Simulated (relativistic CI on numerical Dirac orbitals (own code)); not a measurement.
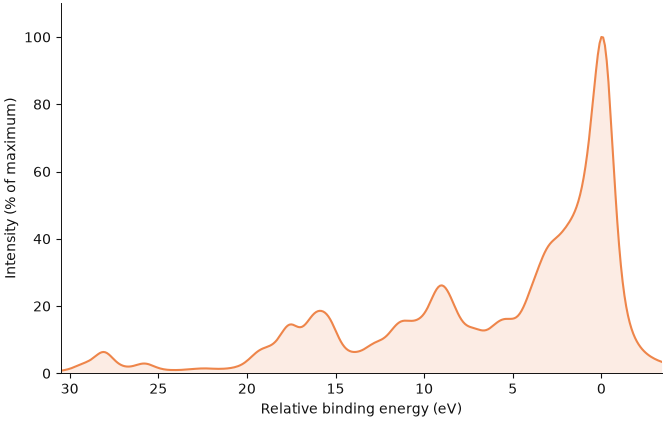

3p photoemission of nominal Cu³⁺ (d⁸) with U_dd = 7.1, U_pd = 8.1, 10Dq = 0.3 (ligand 0.8), V(eg) = 3.3, V(t2g) = −1.59 eV, final-state hopping scaled by 1. Charge-transfer multiplet model of a cubic metal–ligand cluster, up to 2 ligand holes (L), atomic integrals computed for Dirac–Coulomb–Breit ions and scaled by 0.8, 20 K, Voigt broadening (Lorentzian 0.9 eV, Gaussian 0.8 eV). Energies are counted from the highest peak in the lower part of the range.

Q: Estimate the charge-transfer energy Δ and the make-up of the ground state.

A: Δ = 0.9 eV, below U_dd, on the charge-transfer side of the Zaanen–Sawatzky–Allen scheme. The ground state is 50 % d⁸, 45 % d⁹L and 5 % d¹⁰L², with 8.55 d electrons and S = 1.00. The main maxima lie at 0.0 eV (100), 9.0 eV (26), 15.9 eV (19) and 17.5 eV (15), heights in % of the largest.
